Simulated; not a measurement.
**As$_{3}$I: single-point calculation**

- system: As$_{3}$I (Pm-3m, 8 atoms in the cell)
- method: DFT PBE, scalar-relativistic, plane waves, PAW, no spin polarisation

The structure was made by swapping elements on the sites of another compound; it need not be a known phase. It belongs to a series of runs on one base structure; here: anti-ReO3 type (Pm-3m, No. 221); cell x2.

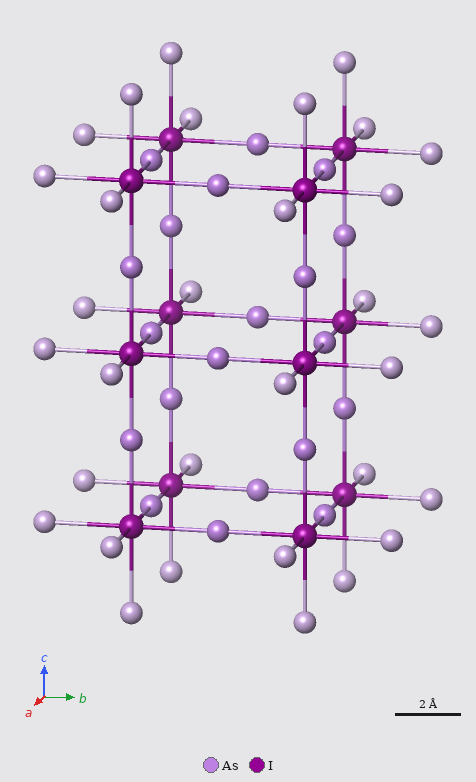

**Figure 1.** The structure (ball-and-stick view of the cell of the calculation, seen slightly off an axis; neighbours outside the cell are drawn fainter). Near neighbours in the crystal (not all of them lie inside the picture): As has 2 I at 2.75 Å; I has 6 As at 2.75 Å.

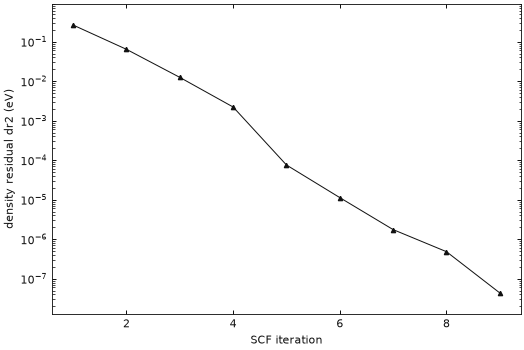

**Figure 2.** Convergence of the self-consistent field: density residual dr2 against the SCF iteration. The residual falls at every step.

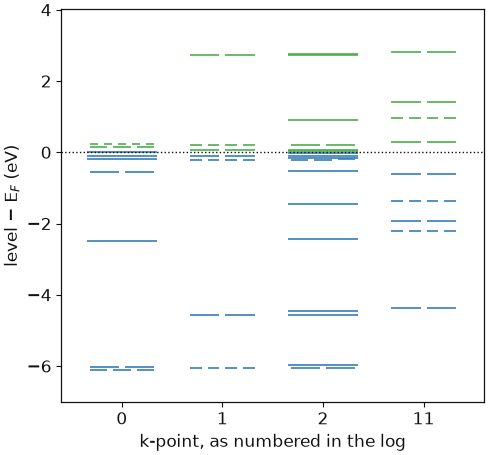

**Figure 3.** Kohn–Sham levels near the Fermi level (dotted) at the few k-points that the log prints; levels within 0.02 eV of each other stand side by side. The system is metallic on the full mesh.

The input and output of the run follow.

The input:
```yaml
crystal:
  lattice:
    - [0.0, 5.4953657735, 0.0]
    - [0.0, 0.0, 5.4953657735]
    - [10.9907315471, 0.0, 0.0]
  atoms:
    - { symbol: As, position: [0.0, 0.0, 0.25] }
    - { symbol: As, position: [0.0, 0.0, 0.75] }
    - { symbol: As, position: [0.5, 0.0, 0.0] }
    - { symbol: As, position: [0.5, 0.0, 0.5] }
    - { symbol: As, position: [0.0, 0.5, 0.0] }
    - { symbol: As, position: [0.0, 0.5, 0.5] }
    - { symbol: I, position: [0.0, 0.0, 0.5] }
    - { symbol: I, position: [0.0, 0.0, 0.0] }
basis:
  ecutwfc: 420
kpoints:
  mp_grid: { grid: [4, 4, 2] }
hamiltonian:
  xc: pbe
scf:
  occupations: { method: gaussian, width: 0.1 }
output:
  forces: true
  stress: true
  eigenvalues: true
```

Launch command:
```bash
dft run input.yaml --threads 1 --pin off --max-ram 2560MiB --backend cpu --events-out ev --progress --plain --runs-dir out
```

What the program printed:
```
Engine: dft, aarch64-unknown-linux-gnu
Pseudopotentials: kind: paw
Pseudopotential: As, paw, valence charge 15, recommended cutoff 420 eV (normal), As.paw
Pseudopotential: I, paw, valence charge 17, recommended cutoff 420 eV (normal), I.paw
Functional definition: PBE
  parameter kappa = 0.804
  parameter beta = 0.06672455060314922
  exchange = pbe_x(kappa = kappa, mu = beta*pi^2/3)
  correlation = pbe_c(beta = beta)
Crystal: 8 atoms, lattice volume = 331.910 Å³
Basis set: ecut = 420 eV, 6489 PW (Γ), exchange–correlation on 80×80×150 points (8 copies of the dense FFT grid, shifted against one another)
Bands: 75, of which v1, the nominal top of the filled ones, is band 62 counted from 1 (61 counted from 0)
Symmetry: 32 space group operations
Space group: Pm-3m (ITA 221), of the structure as read, at distance tolerance 6.9e-5 Å
k-points: 12 of 32
Non-local potential: As, projectors of the file, l = 0: 2, l = 1: 2, l = 2: 3, l = 3: 1
Non-local potential: I, projectors of the file, l = 0: 2, l = 1: 2, l = 2: 2, l = 3: 2
PAW form: soft (Blöchl's): semilocal exchange-correlation on the pseudo side does not see the compensation charge
PAW one-centre angular grid: As, 590 points (default); XC on 64 Gauss nodes
PAW one-centre angular grid: I, 590 points (default); XC on 64 Gauss nodes
Initial density: superposition of atomic densities (neutral atoms: chi_scale 0, normalization atom), corrected by the library's trained network
Initial wavefunctions: pseudopotential atomic-orbital guess
Functional: x = pbe(κ = 0.804, μ = 0.2195149727645171), c = pbe(β = 0.06672455060314922)
SCF iter   1: F=—  HF=-44149.647534 eV  |F-HF|=—  |Δ(HF+E_count)|=         —  Δρ=6.96e-3  dr2=2.64e-1  ethr=1.77e-3  ⟨swp⟩=7.5  Hψ=3636  notcnv=0  defer=1
preconditioner: auto → LDOS  [metal: Δε(μ)=0.009 eV  Ē_g=8.317 eV  σ=0.100 eV  W_gap=0.05  n_scr=60 (ndim 8)  ℏωp=13.5 eV  f_vac=0.264  D(μ)=22.88/eV (n_scr^D=240)  β→1.0]
SCF iter   2: F=—  HF=-44149.591342 eV  |F-HF|=—  |Δ(HF+E_count)|=   5.62e-2  Δρ=2.81e-3  dr2=6.41e-2  ethr=2.13e-4  ⟨swp⟩=2.0  Hψ=1335  notcnv=0  defer=34
SCF iter   3: F=—  HF=-44149.581015 eV  |F-HF|=—  |Δ(HF+E_count)|=   1.03e-2  Δρ=1.23e-3  dr2=1.25e-2  ethr=5.17e-5  ⟨swp⟩=2.0  Hψ=1492  notcnv=0  defer=34
SCF iter   4: F=—  HF=-44149.578975 eV  |F-HF|=—  |Δ(HF+E_count)|=   2.04e-3  Δρ=5.53e-4  dr2=2.22e-3  ethr=1.01e-5  ⟨swp⟩=2.0  Hψ=1484  notcnv=0  defer=34
SCF iter   5: F=—  HF=-44149.576347 eV  |F-HF|=—  |Δ(HF+E_count)|=   2.63e-3  Δρ=1.38e-4  dr2=7.56e-5  ethr=1.79e-6  ⟨swp⟩=2.0  Hψ=1487  notcnv=0  defer=34
SCF iter   6: F=—  HF=-44149.576344 eV  |F-HF|=—  |Δ(HF+E_count)|=   2.13e-6  Δρ=3.31e-5  dr2=1.13e-5  ethr=6.10e-8  ⟨swp⟩=2.0  Hψ=1507  notcnv=0  defer=38
SCF iter   7: F=—  HF=-44149.576350 eV  |F-HF|=—  |Δ(HF+E_count)|=   6.04e-6  Δρ=1.50e-5  dr2=1.75e-6  ethr=9.11e-9  ⟨swp⟩=2.0  Hψ=1091  notcnv=0  defer=38
SCF iter   8: F=—  HF=-44149.576351 eV  |F-HF|=—  |Δ(HF+E_count)|=   6.33e-7  Δρ=1.07e-5  dr2=4.83e-7  ethr=1.41e-9  ⟨swp⟩=2.0  Hψ=1136  notcnv=0  defer=38
SCF iter   9: F=-44149.576351 eV  HF=-44149.576351 eV  |F-HF|=3.18e-9  |Δ(HF+E_count)|=   2.47e-8  Δρ=3.42e-6  dr2=4.36e-8  ethr=8.06e-11  ⟨swp⟩=25.8  Hψ=4900  notcnv=0
SCF 1 converged in 9 iterations: F = -44149.576351 eV  dr2 = 4.36e-8
  greatest PAW one-centre occupation: 0.999 electrons in one spin orbital (limit 2), on the As atom at site 5 (counted from 0), in its partial waves of l = 2
SCF converged after 9 iterations
Free energy (F): -44149.576351 eV
Harris-Foulkes:  -44149.576351 eV  (|F-HF|=3.18e-9)
Internal energy: -44149.461395 eV  (E = F + TS)
E sigma→0 (E₀):  -44149.518873 eV
Entropy (-TS):   -0.114956 eV (-14.370 meV/atom)
Fermi energy:    3.497896 eV
--- Per-component energies (eV) ---
  E_band       = -2872.191606
  E_kinetic    = 982.703096
  E_local      = -20405.459870  (includes V_loc(G=0)·N_el)
  E_nonlocal   = -4212.333178
  E_hartree    = 10450.887102
  E_xc         = -721.640352
  E_vxc        = -718.588411  (∫ρ·V_xc dr)
  E_paw        = -20631.386819  (= ΣΔE_a)
  E_vpaw       = 579.721754  (= ΣTr[D̂ρ^β])
  E_aug_tail   = 0.000001  (compensation charges beyond the density's cutoff)
  E_ewald      = -9612.231375
  E_smearing   = -0.114956  (= −TS)
  E_closure    = 0.000000  (closes the sum)
  Σ components = -44149.576351   (vs F -44149.576351, Δ=0.00e0)
--- Forces (eV/Å), atoms counted from 1 ---
  atom   1  As     0.00000000     0.00000000     0.00000000
  atom   2  As     0.00000000     0.00000000     0.00000000
  atom   3  As     0.00000000     0.00000000     0.00000000
  atom   4  As     0.00000000     0.00000000     0.00000000
  atom   5  As     0.00000000     0.00000000    -0.00000000
  atom   6  As     0.00000000     0.00000000    -0.00000000
  atom   7  I     -0.00000000     0.00000000     0.00000000
  atom   8  I      0.00000000    -0.00000000     0.00000000
  max |Σ_I F_I| component: 3.16e-30 eV/Å
--- Stress (GPa, compression-positive) ---
        0.617917       0.000000       0.000000
        0.000000       0.617854      -0.000000
        0.000000       0.000000       0.617854
  P = ⅓ Tr σ = 0.6179 GPa (6.179 kbar)
--- Band table (eV; the first three rows and the last of 12) ---
  k-point 0: bands = ["-43.1875", "-43.1875", "-43.1875", "-43.1873", "-43.1820", "-43.1820", "-43.1820", "-43.1820", "-43.1820", "-43.1820", "-32.0733", "-32.0721", "-32.0711", "-32.0696", "-32.0696", "-32.0695", "-32.0454", "-32.0454", "-32.0453", "-32.0453", "-32.0441", "-32.0441", "-32.0441", "-32.0441", "-32.0428", "-32.0428", "-32.0428", "-32.0428", "-31.9880", "-31.9880", "-31.9880", "-31.9880", "-31.9879", "-31.9879", "-31.9878", "-31.9878", "-31.9877", "-31.9873", "-31.9870", "-31.9866", "-11.6271", "-11.4747", "-6.9887", "-6.0051", "-6.0051", "-5.9916", "-5.3156", "-4.9907", "-2.6114", "-2.6114", "-2.6114", "-2.5167", "-2.5167", "1.0083", "2.9520", "2.9520", "3.3098", "3.3984", "3.4928", "3.6505", "3.6505", "3.6505", "3.7202", "3.7202", "3.7294", "3.7294", "3.7294", "7.8248", "8.3507", "8.3507", "8.3507", "8.5511", "8.6317", "8.6317", "8.6463"]
  k-point 1: bands = ["-43.1875", "-43.1875", "-43.1874", "-43.1874", "-43.1820", "-43.1820", "-43.1820", "-43.1820", "-43.1820", "-43.1820", "-32.0729", "-32.0729", "-32.0701", "-32.0701", "-32.0696", "-32.0696", "-32.0454", "-32.0454", "-32.0449", "-32.0449", "-32.0449", "-32.0449", "-32.0432", "-32.0432", "-32.0432", "-32.0432", "-32.0428", "-32.0428", "-31.9880", "-31.9880", "-31.9880", "-31.9880", "-31.9879", "-31.9879", "-31.9878", "-31.9878", "-31.9876", "-31.9876", "-31.9867", "-31.9867", "-11.5541", "-11.5541", "-6.5231", "-6.5231", "-5.9984", "-5.9984", "-5.2569", "-5.2569", "-2.5651", "-2.5651", "-2.5651", "-2.5651", "-1.0546", "-1.0546", "3.2851", "3.2851", "3.2851", "3.2851", "3.3850", "3.3850", "3.5554", "3.5554", "3.7060", "3.7060", "3.7060", "3.7060", "6.2234", "6.2234", "8.4449", "8.4449", "8.5208", "8.5208", "8.6036", "8.6036", "8.6036"]
  k-point 2: bands = ["-43.1875", "-43.1874", "-43.1874", "-43.1872", "-43.1820", "-43.1820", "-43.1820", "-43.1820", "-43.1820", "-43.1820", "-32.0729", "-32.0718", "-32.0711", "-32.0702", "-32.0700", "-32.0695", "-32.0453", "-32.0450", "-32.0450", "-32.0449", "-32.0441", "-32.0441", "-32.0441", "-32.0441", "-32.0432", "-32.0432", "-32.0432", "-32.0428", "-31.9881", "-31.9880", "-31.9880", "-31.9880", "-31.9879", "-31.9878", "-31.9877", "-31.9876", "-31.9876", "-31.9873", "-31.9871", "-31.9867", "-11.5541", "-11.3967", "-6.9753", "-6.5231", "-6.4779", "-5.9984", "-5.5954", "-5.2569", "-2.5651", "-2.5651", "-2.4700", "-1.0546", "-0.9700", "1.0759", "2.0491", "2.9763", "3.2850", "3.2851", "3.2964", "3.3285", "3.3850", "3.4816", "3.5232", "3.5554", "3.7060", "3.7060", "4.4176", "6.2234", "6.2631", "8.4449", "8.5209", "8.5833", "8.6036", "8.6036", "9.4870"]
  k-point 11: bands = ["-43.1873", "-43.1873", "-43.1872", "-43.1872", "-43.1820", "-43.1820", "-43.1820", "-43.1820", "-43.1820", "-43.1820", "-32.0712", "-32.0712", "-32.0712", "-32.0712", "-32.0709", "-32.0709", "-32.0444", "-32.0444", "-32.0443", "-32.0443", "-32.0443", "-32.0443", "-32.0439", "-32.0439", "-32.0439", "-32.0439", "-32.0439", "-32.0439", "-31.9883", "-31.9883", "-31.9878", "-31.9878", "-31.9878", "-31.9878", "-31.9874", "-31.9874", "-31.9874", "-31.9874", "-31.9873", "-31.9873", "-11.2271", "-11.2271", "-6.9486", "-6.9486", "-6.9486", "-6.9486", "-6.3975", "-6.3975", "-0.8802", "-0.8802", "1.2848", "1.2848", "1.2848", "1.2848", "1.5662", "1.5662", "2.1362", "2.1362", "2.1362", "2.1362", "2.8807", "2.8807", "3.7920", "3.7920", "4.4483", "4.4483", "4.4483", "4.4483", "4.9020", "4.9020", "6.3125", "6.3125", "8.6256", "8.6256", "10.7998"]
```

Results in brief:

| quantity | value |
| --- | --- |
| outcome | converged |
| space group (tolerance 0.01 Å) | Pm-3m (221) |
| electrons treated | 124 |
| free energy | −44149.5764 eV |
| Fermi energy | 3.498 eV |
| gap on the k-point mesh | none (metallic) |
| pressure | 0.62 GPa |
| largest force (length of the vector) | under 0.001 eV/Å |
| hardware | 1 thread of Arm Neoverse V1, 24 GiB of memory available, shared host |
| wall time | 23 s |
| peak memory | 0.61 GiB |
